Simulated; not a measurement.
# States layer by layer in LaInO₃ (001), LaO below and InO₂ above, 4 units

The density of states of LaInO₃ (001), LaO below and InO₂ above, 4 units, projected onto the atoms of each layer (PBE, 8 × 8 k-points in the plane). Symbols along the top name the layers, the dashed line is the Fermi level. The brightest or darkest 1 % of values share one colour.

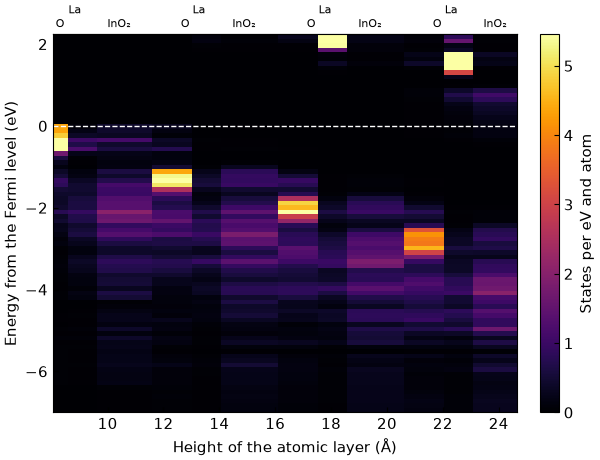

Within 1 eV of the Fermi level the O layer at 8.3 Å (one atom a cell, where full layers have three) has the most states, 2.09 per eV and atom, and several layers, among them the La one at 17.8 Å, the fewest, 0.00. Only some of the empty bands were computed, so the map stops below the last of them and may lack states near its top. Spin–orbit coupling is left out.

The run (relaxation of atoms and DOS, PBE, LaInO3, 20 atoms, k-mesh 8×8×1, cutoff 420 eV) took 14 min on 4 threads of Arm Neoverse V1, shared host.
